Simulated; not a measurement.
# Layer-resolved density of states of Ti₂CF₂ MXene bilayer

The density of states of Ti₂CF₂ MXene bilayer, projected onto the atoms of each layer (r²SCAN-D4, 18 × 18 k-points in the plane). Symbols along the top name the layers, the dashed line is the Fermi level. The brightest or darkest 1 % of values share one colour.

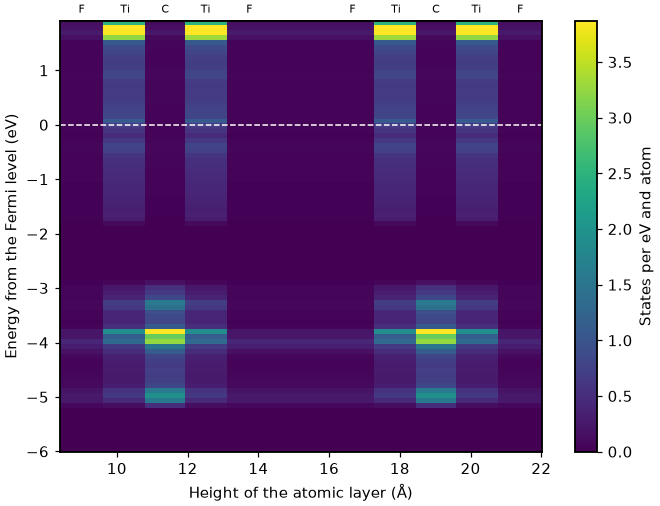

Within 1 eV of the Fermi level the Ti layers at 10.2, 12.5, 17.9 and 20.2 Å have the most states, 0.67 per eV and atom, and the F layers at 9.0, 13.7, 16.7 and 21.4 Å the fewest, 0.04. Only some of the empty bands were computed, so the map stops below the last of them and may lack states near its top. The sheet is a model: the run doesn't tell whether it can be made.

Measured cost: 50 s on 4 threads of Intel Xeon Platinum 8375C at 2.90GHz (Ice Lake), shared host (SCF, bands and DOS, r2SCAN-D4, Ti2CF2, 10 atoms, k-mesh 18×18×1, cutoff 500 eV).
